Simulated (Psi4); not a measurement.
# MgCl (SMILES [Mg][Cl]): a chain of runs, part 2 of 2

Psi4 1.11.

## 5. Vibrational wavenumbers at U-wB97X-D/aug-cc-pVDZ (density fitting) (run 4)

File clmg.sdf:

```

     RDKit          3D

  2  1  0  0  0  0  0  0  0  0999 V2000
    1.0439   -0.4019    0.4236 Mg  0  0  0  0  0  1  0  0  0  0  0  0
   -0.8591    0.3418   -0.4927 Cl  0  0  0  0  0  0  0  0  0  0  0  0
  2  1  1  0
M  RAD  1   1   2
M  END
$$$$
```

File job.py:

```python
import psi4
from rdkit import Chem

psi4.set_memory('1600 MB')
psi4.set_num_threads(1)
psi4.core.set_output_file('output.dat', False)

rd = Chem.SDMolSupplier('clmg.sdf', removeHs=False, sanitize=False)[0]
xyz = rd.GetConformer().GetPositions()
atoms = '\n'.join(f'{a.GetSymbol()} {x:.4f} {y:.4f} {z:.4f}' for a, (x, y, z) in zip(rd.GetAtoms(), xyz))
molecule = psi4.geometry('0 2\n' + atoms + '')

options = {'basis': 'aug-cc-pVDZ', 'reference': 'uks', 't': 298.15, 'rotational_symmetry_number': 1, 'maxiter': 100, 'soscf': True, 'soscf_start_convergence': 0.001}
psi4.set_options(options)

E = psi4.frequencies("wb97x-d")
print('E =', round(E, 9))
for k in ('ZPVE', 'ENTHALPY', 'GIBBS FREE ENERGY'):
    print(f'{k}: {psi4.variable(k):.8f} Eh')
for k, v in sorted(psi4.core.scalar_variables().items()):
    print(f'{k:45s} {v:18.10f}')
```

Run with:

```console
$ python job.py
```

output.dat, cut to the lines that bear on the results:

```text
[...]
  Running in c2v symmetry.
[...]
  Nuclear repulsion =   48.209720643406065
[...]
  Multiplicity = 2
[...]
  Nalpha       = 15
  Nbeta        = 14
[...]
    Number of basis functions: 54
[...]
   @DF-UKS iter   1:  -660.26145714545714   -4.09983e-01   9.25551e-03 ADIIS/DIIS
[...]
  Running in cs symmetry.
[...]
   @DF-UKS iter  18:  -660.32123620768709   -1.03455e-11   2.77956e-09 SOKS, nmicro=conv
[...]
   @S^2 Observed:                7.509937560E-01
[...]
  @DF-UKS Final Energy:  -660.32123620768709
   => Energetics <=
    Nuclear Repulsion Energy =             48.2097182777907207
    One-Electron Energy =               -1011.6631567439164883
    Two-Electron Energy =                 335.7424046379865672
    DFT Exchange-Correlation Energy =     -32.6101227193304908
    Empirical Dispersion Energy =          -0.0000796602174093
    VV10 Nonlocal Energy =                  0.0000000000000000
    Total Energy =                       -660.3212362076873205
[...]
 Multipole Moments:
 ------------------------------------------------------------------------------------
     Multipole            Electronic (a.u.)      Nuclear  (a.u.)        Total (a.u.)
 ------------------------------------------------------------------------------------
 L = 1.  Multiply by 2.5417464519 to convert [e a0] to [Debye]
 Dipole X            :          0.0000000            0.0000000            0.0000000
 Dipole Y            :         -0.0001788           -0.0002671           -0.0004460
 Dipole Z            :          0.5708057            0.8527439            1.4235496
 Magnitude           :                                                    1.4235496
[...]
  -Total Gradient:
     Atom            X                  Y                   Z
    ------   -----------------  -----------------  -----------------
       1        0.000000000000    -0.000000013274     0.000042601431
       2        0.000000000000    -0.000000022121     0.000070640557
[...]
  ==> Harmonic Vibrational Analysis <==
[...]
  Freq [cm^-1]                 441.0169
[...]
  IR activ [km/mol]            81.7310
[...]
  Total E_0, Enthalpy at 0 [K]                                                         -660.32023150 [Eh]
[...]
  Total H, Enthalpy at  298.15 [K]                                                     -660.31665530 [Eh]
[...]
  Total G, Gibbs energy at  298.15 [K]                                                 -660.34316625 [Eh]
[...]
```

On the terminal:

```text
Warning: used thermodynamics relations inappropriate for low-frequency modes: ['441.0169']
E = -660.321236208
ZPVE: 0.00100471 Eh
ENTHALPY: -660.31665530 Eh
GIBBS FREE ENERGY: -660.34316625 Eh
CURRENT ENERGY                                   -660.3212362076
CURRENT REFERENCE ENERGY                         -660.3212362076
DD SOLVATION ENERGY                                 0.0000000000
DFT FUNCTIONAL TOTAL ENERGY                      -660.3211565474
DFT TOTAL ENERGY                                 -660.3212362076
DFT VV10 ENERGY                                     0.0000000000
DFT XC ENERGY                                     -32.6101227364
DISPERSION CORRECTION ENERGY                       -0.0000796602
ENTHALPY                                         -660.3166553005
ENTHALPY CORRECTION                                 0.0045809070
FINDIF NUMBER                                       5.0000000000
GIBBS FREE ENERGY                                -660.3431662527
GIBBS FREE ENERGY CORRECTION                       -0.0219300451
GRID ELECTRONS ALPHA                               15.0000045789
GRID ELECTRONS BETA                                14.0000046131
GRID ELECTRONS TOTAL                               29.0000091921
NUCLEAR REPULSION ENERGY                           48.2097206434
ONE-ELECTRON ENERGY                             -1011.6631615398
PCM POLARIZATION ENERGY                             0.0000000000
PE ENERGY                                           0.0000000000
SCF ITERATION ENERGY                             -660.3212362076
SCF ITERATIONS                                     47.0000000000
SCF TOTAL ENERGY                                 -660.3212362076
THERMAL ENERGY                                   -660.3175994851
THERMAL ENERGY CORRECTION                           0.0036367225
TWO-ELECTRON ENERGY                               335.7424070854
ZERO K ENTHALPY                                  -660.3202314972
ZPVE                                                0.0010047103
```

It took 4.1 min on 1 thread of Intel Xeon Platinum 8375C at 2.90GHz (Ice Lake), shared host; peak memory 0.44 GiB.

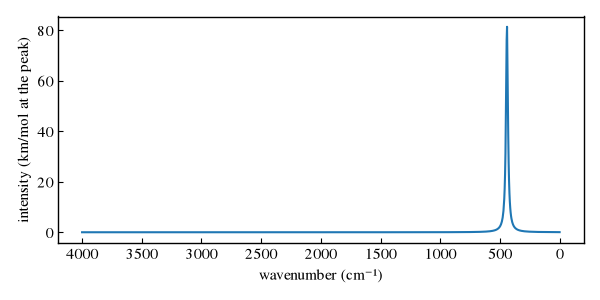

Harmonic infrared spectrum, unscaled, lines broadened by 10 cm⁻¹.

## 6. The energy at UCCSD(T)/cc-pVTZ (run 5)

File input.in:

```
memory 1600 MB

molecule molecule1 {
  0 2
  Mg     1.043885    -0.401896     0.423558
  Cl    -0.859145     0.341776    -0.492701
  units angstrom
}

set {
  reference uhf
  scf_type pk
  freeze_core true
}

e = energy("ccsd(t)/cc-pVTZ")
```

Run with:

```console
$ psi4 -n 1 input.in input.out
```

input.out:

```text
[...]
  Running in c2v symmetry.
[...]
  Nuclear repulsion =   48.209733144770631
[...]
  Multiplicity = 2
[...]
  Nalpha       = 15
  Nbeta        = 14
[...]
    Number of basis functions: 68
[...]
   @UHF iter   1:  -659.16536280053356   -5.25904e-01   6.24824e-03 ADIIS/DIIS
[...]
   @UHF iter  12:  -659.20477639483056   -1.25056e-12   4.91192e-09 DIIS
[...]
   @S^2 Observed:                7.509712891E-01
[...]
    Orbital Energies [Eh]
    ---------------------
    Alpha Occupied:
       1A1  -104.771920     2A1   -49.081985     3A1   -10.498198
       4A1    -7.965412     1B1    -7.963624     1B2    -7.963624
       5A1    -3.821062     6A1    -2.337577     2B1    -2.336664
       2B2    -2.336664     7A1    -1.020664     8A1    -0.471463
       3B1    -0.421363     3B2    -0.421363     9A1    -0.291185
    Alpha Virtual:
       4B1     0.024839     4B2     0.024839    10A1     0.071593
      11A1     0.111819     5B1     0.152645     5B2     0.152645
      12A1     0.225915    13A1     0.284630     1A2     0.284630
       6B2     0.326748     6B1     0.326748    14A1     0.393458
[...]
  @UHF Final Energy:  -659.20477639483056
   => Energetics <=
    Nuclear Repulsion Energy =             48.2097331447706310
    One-Electron Energy =               -1011.7722241572234907
    Two-Electron Energy =                 304.3577146176222641
    Total Energy =                       -659.2047763948305601
  UHF NO Occupations:
  HONO-2 :    3 B2 1.9999260
  HONO-1 :    8 A1 1.9996826
[...]
 Multipole Moments:
 ------------------------------------------------------------------------------------
     Multipole            Electronic (a.u.)      Nuclear  (a.u.)        Total (a.u.)
 ------------------------------------------------------------------------------------
 L = 1.  Multiply by 2.5417464519 to convert [e a0] to [Debye]
 Dipole X            :          0.0000000            0.0000000            0.0000000
 Dipole Y            :          0.0000000            0.0000000            0.0000000
 Dipole Z            :          0.5761655            0.8527437            1.4289092
 Magnitude           :                                                    1.4289092
[...]
      * MP2 total energy                      = -659.410513536036433
[...]
      * CCSD total energy                     = -659.427401441776396
[...]
      * CCSD(T) total energy                     = -659.436254510711251
[...]
```

Wall time 17 s (1 thread of Intel Xeon Platinum 8375C at 2.90GHz (Ice Lake), shared host); peak memory 0.6 GiB.

## 7. Summary of results

This closing draws on all 2 parts.

| quantity | value |
| --- | --- |
| run 1, U-wB97X-D/aug-cc-pVDZ: total energy at the end | -660.32124 Eh |
| run 1, U-wB97X-D/aug-cc-pVDZ: dipole moment | 3.62 D |
| run 1, U-wB97X-D/aug-cc-pVDZ: HOMO energy (highest over α and β) | -7.49 eV |
| run 1, U-wB97X-D/aug-cc-pVDZ: bond length | 2.239 Å |
| run 1, U-wB97X-D/aug-cc-pVDZ: dispersion energy | -0.21 kJ/mol |
| run 1, U-wB97X-D/aug-cc-pVDZ: ⟨S²⟩ | 0.751 |
| run 4, U-wB97X-D/aug-cc-pVDZ: harmonic wavenumber | 441 cm⁻¹ |
| run 4, U-wB97X-D/aug-cc-pVDZ: zero-point energy | 2.6 kJ/mol |
| run 4, U-wB97X-D/aug-cc-pVDZ: ideal-gas entropy at 298.15 K (symmetry number 1 as used) | 55.8 cal/(mol K) |
| run 5, UCCSD(T)/cc-pVTZ: total energy | -659.43625 Eh |
| run 5, UCCSD(T)/cc-pVTZ: HOMO energy (Hartree–Fock orbitals) (highest over α and β) | -7.92 eV |
| run 5, UCCSD(T)/cc-pVTZ: LUMO energy (Hartree–Fock orbitals) (lowest over α and β) | -0.11 eV |
| run 5, UCCSD(T)/cc-pVTZ: correlation energy (10 core orbitals frozen) | -231.5 mEh |
| run 5, UCCSD(T)/cc-pVTZ: (T) correction | -8.85 mEh |
| run 5, UCCSD(T)/cc-pVTZ: ⟨S²⟩ of the reference determinant | 0.751 |
| run 5, UCCSD(T)/cc-pVTZ: T1 diagnostic | 0.015 |
| run 2, U-wB97X-D/aug-cc-pVDZ | no result (not converged) |
| run 3, U-wB97X-D/aug-cc-pVDZ | no result (not converged) |

What this shows: The optimisation (run 1, U-wB97X-D/aug-cc-pVDZ) took 4 steps and changed the energy by -0.005 eV. The one mode (run 4, U-wB97X-D/aug-cc-pVDZ) is real, so the shape is a minimum at this level. The triples (run 5, UCCSD(T)/cc-pVTZ) make up 3.8 % of the correlation energy. 2 of the 5 runs did not end normally.
